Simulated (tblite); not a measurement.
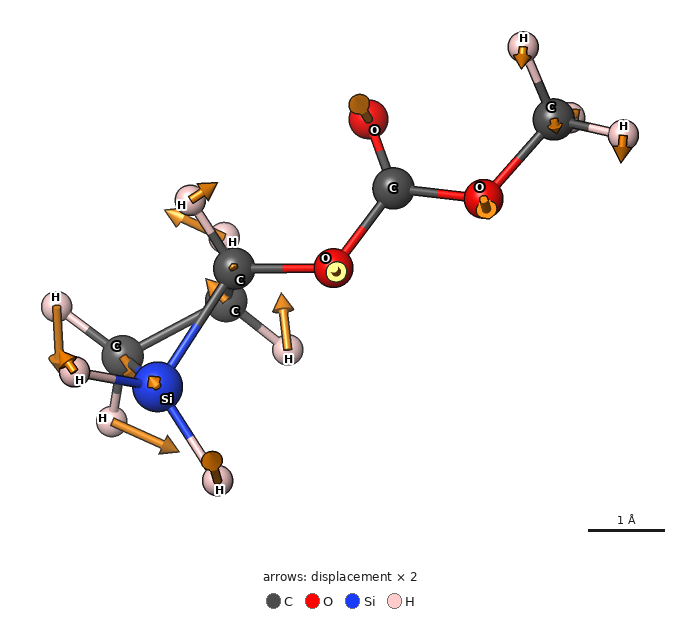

This is a relaxation of C5H10O3Si. The starting structure is drawn; orange arrows show the displacements, 2 times their true length. The two geometries are superimposed by the best rigid fit.

Style: ball-and-stick. Shown from a free direction.

Theory: tblite, GFN2-xTB geometry optimisation, gas phase. 

What did the optimiser do to the structure, and how much energy did it gain?

The atom that moves furthest after the best rigid fit is an H atom (0.51 Å). By element the largest moves are H 0.51 Å, O 0.42 Å, C 0.23 Å, Si 0.12 Å. Some distances before and after: C–O 1.366 → 1.326 Å, C–O 1.236 → 1.199 Å, C–C 1.568 → 1.542 Å, H–Si 1.487 → 1.463 Å. Bond angles that change, for instance: Si–C–H 109.6° → 117.5°, C–C–H 114.0° → 109.5°, C–C–C 95.5° → 99.8°. After 82 geometry steps the energy has fallen by 8.41 kcal/mol. Cost: 0.88 s on 1 thread of Intel(R) Xeon(R) Platinum 8488C, on a shared host.
